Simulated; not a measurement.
# Simulated STM of Co(0001)-(2x1)-Sn surface alloy, part 4 of 4

Aim: Tersoff-Hamann images and vacuum spectra of Co(0001)-(2x1)-Sn surface alloy.

Plane-wave DFT, PBE, built-in PAW (the session's first sound run).

So far, work function, upper face (eV): step 2 (relaxation, PBE) 3.84; step 3 (images and spectra, PBE) 3.84; step 4 (another functional: hamiltonian.xc = "r2scan") 3.87; step 5 (another functional: hamiltonian.xc = "rpbe") 3.71.

### 7. A changed input: kpoints.mp_grid.grid = [27, 45, 1]

Level of this step: plane-wave DFT, PBE, built-in PAW; Tersoff-Hamann images.

Another changed input: it repeats the earlier run that gave the images with kpoints.mp_grid.grid from [18, 30, 1] to [27, 45, 1]; its output block differs too.

input.yaml

```yaml
crystal:
  lattice:
    - [5.02, 0.0, 0.0]
    - [1.255, 2.1737237635, 0.0]
    - [0.0, 0.0, 23.61483]
  atoms:
    - { symbol: Co, position: [0.33333333, 0.66666667, 0.3599433068], spin: 1.7 }
    - { symbol: Co, position: [0.83333333, 0.66666667, 0.3599433068], spin: 1.7 }
    - { symbol: Co, position: [0.0, 0.0, 0.4461438003], spin: 1.7 }
    - { symbol: Co, position: [0.5, 0.0, 0.4461438003], spin: 1.7 }
    - { symbol: Co, position: [0.3396841162, 0.6601426391, 0.5309485793], spin: 1.7 }
    - { symbol: Co, position: [0.8306851767, 0.6691580267, 0.5309657752], spin: 1.7 }
    - { symbol: Co, position: [0.0020839737, -0.0021973818, 0.613540707], spin: 1.7 }
    - { symbol: Sn, position: [0.5006224244, -0.0007903907, 0.6426037806] }
magnetization:
  spin_polarized: true
kpoints:
  mp_grid: { grid: [27, 45, 1] }
hamiltonian:
  xc: pbe
scf:
  occupations: { method: fermi_dirac, width: 0.05 }
  convergence: { dr2_threshold: 1.0e-09 }
  n_extra_bands: 18
efield:
  axis: 3
  dipole_correction: true
  ramp_position: 0.97
  ramp_width: 0.06
output:
  band_densities: [{ e_range: [-0.7, 0] }, { e_range: [0, 0.7] }]
  write_potential: true
  write_density: true
  volumetric_format: npy
```

Command:

```console
$ dft run input.yaml --threads 4 --pin off --max-ram 12288MiB --backend cpu --events-out ev --progress --plain --runs-dir out
```

Numbers of over 12 decimals in the logs are rounded to 6 here.

The program printed:

```text
[...]
Crystal: 8 atoms, lattice volume = 257.687 Å³
Basis set: ecut = 420 eV, 5049 PW (Γ)
Bands: 85, of which v1, the nominal top of the filled ones, is band 67 counted from 1 (66 counted from 0)
Symmetry: 1 space group operations
k-points: 608 of 1215 (time reversal used)
[...]
Starting moments: Σ|m| = 11.9 μB on 7 of 8 sites
[...]
SCF iter   1: F=—  HF=-41900.365987 eV  |F-HF|=—  |Δ(HF+E_count)|=         —  Δρ=4.44e-2 (↑1.56e-2 ↓4.44e-2)  dr2=1.59e1  dr2_m=1.50e0  M=11.897 μB ∫|m|=12.405 μB  β_m=1.00  ethr=3.10e-3  p=-0.000 e·Å  D=-2.55e-6 V/Å  ΔV_dip=0.00 eV  dr2_dipole=1.69e0  V_vac-E_F(+/−)=7.19/7.19 eV  ⟨swp⟩=14.5  Hψ=577253  notcnv=0  defer=1968
[...]
SCF iter  20: F=-41904.258975 eV  HF=-41904.258975 eV  |F-HF|=1.82e-10  |Δ(HF+E_count)|=    0.00e0  Δρ=1.24e-7 (↑4.60e-8 ↓1.24e-7)  dr2=6.07e-11  dr2_m=5.18e-12  M=11.270 μB ∫|m|=12.412 μB  ethr=1.00e-12  p=0.070 e·Å  D=4.92e-2 V/Å  ΔV_dip=-1.16 eV  dr2_dipole=5.80e-12  V_vac-E_F(+/−)=3.84/5.00 eV  ⟨swp⟩=1.6  Hψ=218105  notcnv=0
SCF 1 converged in 20 iterations: F = -41904.258975 eV  dr2 = 6.07e-11
[...]
SCF converged after 20 iterations
the last check of whether an eigenvalue changes by more than its tolerance under the output density was not made (no_room)
Magnetization: 11.2701 μB (72.1351 up, 60.8649 down)
Absolute magnetization: 12.4173 μB (∫|ρ↑−ρ↓|, with the PAW one-centre terms)
[...]
Per-site moments (μB) at R_I (Å): [(1.819195, 1.030734), (1.823624, 1.030734), (1.748666, 1.021144), (1.718247, 1.016317), (1.691597, 1.006888), (1.730934, 1.004712), (1.192634, 1.004712), (-0.010202, 1.035375)]
Free energy (F): -41904.258975 eV
[...]
Internal energy: -41904.178954 eV  (E = F + TS)
E sigma→0 (E₀):  -41904.218964 eV
Entropy (-TS):   -0.080021 eV (-10.003 meV/atom)
Fermi energy:    4.033119 eV
Dipole field:    D = 0.049192 V/Å  (p = 0.070053 e·Å, saw-weighted, corrected)
Work function:   Φ+ = 3.8389 eV   Φ− = 5.0006 eV
[...]
--- Band table (eV; the first three rows and the last of 1216) ---
  k-point 0 ↑: bands = [... 63 lower, 2.7982, 2.8288, 2.9048, 3.0147, 3.0870, 3.2603, 3.3324, 3.3740, ... 14 higher]
  k-point 1 ↑: bands = [... 63 lower, 2.7916, 2.8257, 2.8862, 3.0027, 3.0703, 3.2514, 3.3040, 3.3446, ... 14 higher]
  k-point 2 ↑: bands = [... 63 lower, 2.7695, 2.8023, 2.8427, 2.9916, 3.0583, 3.1894, 3.2335, 3.3057, ... 14 higher]
  k-point 607 ↓: bands = [... 63 lower, 4.0684, 4.1249, 4.2668, 4.3272, 4.3698, 4.5490, 4.5697, 4.6780, ... 14 higher]
--- Band densities, each state counted as filled ---
  window                                       electrons  max residual (eV)  cut levels
  e_range: [-0.7, 0]                 1.878189 + 5.400823             3.7e-6           0
  e_range: [0, 0.7]                  0.900412 + 5.179424             4.9e-4           0
```

The job ended after 38 min (4 threads of Arm Neoverse V1, shared host; peak memory 11 GiB).

This step gave:

* energy at zero smearing: -41904.2190 eV
* total moment: 11.27 μB
* site moments: 1.819, 1.824, 1.749, 1.718, 1.692, 1.731, 1.193, -0.01020 μB
* work function, upper face: 3.839 eV
* work function, lower face: 5.001 eV
* dipole along the normal: 0.07005 e·Å
* decay constant at -0.7 V: 1.163 Å⁻¹
* decay constant at +0.7 V: 1.117 Å⁻¹
* step between the vacuum levels: -1.162 eV

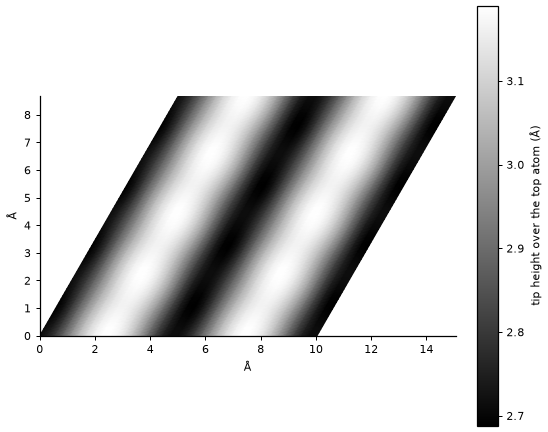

Tip height over the top atom over a1 and a2. Constant current at the density 2.322e-04 e/Å^3, sample bias -0.7 V. The cell is repeated, with its origin at the lower left corner.

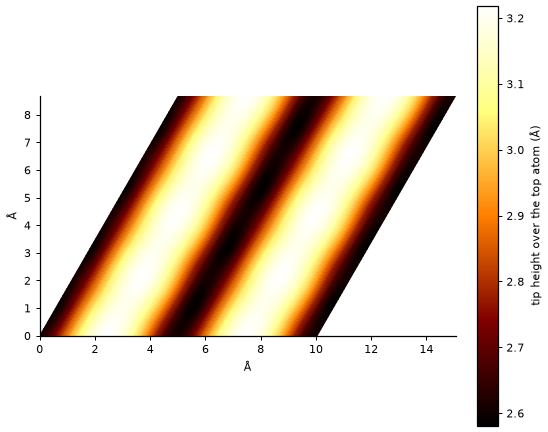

Tip height over the top atom over a1 and a2. Constant current at the density 2.506e-04 e/Å^3, sample bias -0.7 V, tip polarisation 0.4 along the up spin. The cell is repeated, with its origin at the lower left corner.

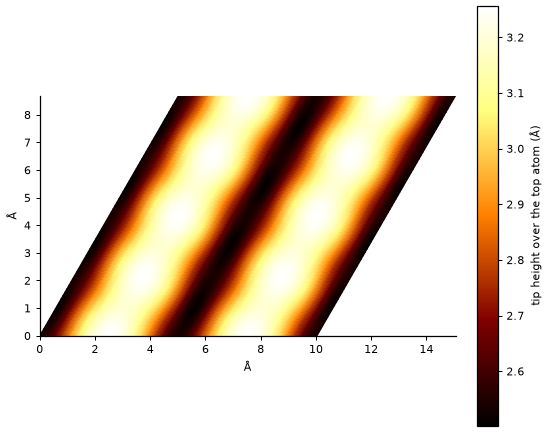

Tip height over the top atom over a1 and a2. Constant current at the density 2.667e-04 e/Å^3, sample bias +0.7 V. The cell is repeated, with its origin at the lower left corner.

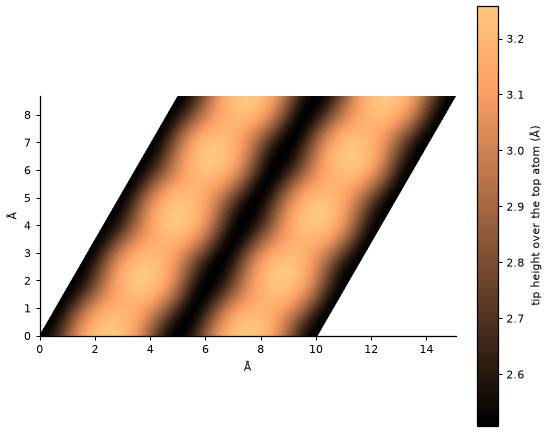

Tip height over the top atom over a1 and a2. Constant current at the density 2.663e-04 e/Å^3, sample bias +0.7 V, tip polarisation 0.4 along the up spin. The cell is repeated, with its origin at the lower left corner.

| quantity | this run | earlier run | difference |
| --- | --- | --- | --- |
| work function, upper face (eV) | 3.839 | 3.839 | -2.7e-4 |
| work function, lower face (eV) | 5.001 | 5.000 | 1.1e-4 |
| dipole along the normal (e·Å) | 0.07005 | 0.07003 | 2.3e-5 |
| total moment (μB) | 11.27 | 11.27 | 0.0041 |
| decay constant at -0.7 V (Å⁻¹) | 1.163 | 1.163 | -5.4e-5 |
| corrugation at -0.7 V, setpoint from 3 Å (Å) | 0.5070 | 0.5059 | 0.0010 |
| corrugation at -0.7 V, setpoint from 3 Å, polarised tip (Å) | 0.6392 | 0.6376 | 0.0016 |
| decay constant at +0.7 V (Å⁻¹) | 1.117 | 1.117 | 4.9e-5 |
| corrugation at +0.7 V, setpoint from 3 Å (Å) | 0.7572 | 0.7639 | -0.0067 |

Nothing in the table moves by 0.01 in its unit (for the dipole 0.5 % and 5e-5 e·Å). The run took 20 SCF cycles against 23.

### 8. Summary of results

```json
{
  "work function": "3.84 eV",
  "filled states, sample bias -0.2 V, setpoint the mean density at 3 Å": "corrugation 0.45 Å, highest over Sn",
  "filled states, sample bias -0.2 V, setpoint the mean density at 5 Å": "corrugation 0.21 Å, highest 1.1 Å off the nearest upper atom (Sn)",
  "filled states, sample bias -0.7 V, setpoint the mean density at 3 Å": "corrugation 0.51 Å, highest over Sn",
  "filled states, sample bias -0.7 V, setpoint the mean density at 5 Å": "corrugation 0.25 Å, highest over Sn",
  "filled states, sample bias -1.5 V, setpoint the mean density at 3 Å": "corrugation 0.41 Å, highest over Sn",
  "filled states, sample bias -1.5 V, setpoint the mean density at 5 Å": "corrugation 0.21 Å, highest over Sn",
  "empty states, sample bias +0.2 V, setpoint the mean density at 3 Å": "corrugation 0.56 Å, highest over Sn",
  "empty states, sample bias +0.2 V, setpoint the mean density at 5 Å": "corrugation 0.27 Å, highest over Sn",
  "empty states, sample bias +0.7 V, setpoint the mean density at 3 Å": "corrugation 0.76 Å, highest over Sn",
  "empty states, sample bias +0.7 V, setpoint the mean density at 5 Å": "corrugation 0.40 Å, highest over Sn",
  "empty states, sample bias +1.5 V, setpoint the mean density at 3 Å": "corrugation 0.84 Å, highest over Sn",
  "empty states, sample bias +1.5 V, setpoint the mean density at 5 Å": "corrugation 0.36 Å, highest over Sn"
}
```

In words: The bright spots lie over Sn or, by bias and height, over a site between the upper atoms in the filled states and over Sn in the empty states, with corrugations from 0.21 to 0.84 Å. Between 3 and 5 Å the density falls as exp(−2κz) with κ from 1.03 to 1.19 Å⁻¹, so the current drops by a factor of 7.8 to 11 per ångström. A spin-polarised tip changes the corrugation; over all biases run the largest change is from 0.51 to 0.64 Å. The Tersoff-Hamann model takes an s-wave tip and leaves out forces between tip and sample. The in-plane cell was held at the value typed in, not relaxed. The magnetic order is the one reached from the typed start; other orders were not compared. Spin-orbit coupling is left out, which matters for the bands of elements this heavy.

[Logs are printed without paths, hosts, clocks, repeated set-up lines and the standing remarks that a program may print on its own settings, such as how far it seeks lower states.]

[Hosts, paths, dates, database ids (printed as entryN), source tags and the programs' standing remarks are cut or masked in the printed files.]
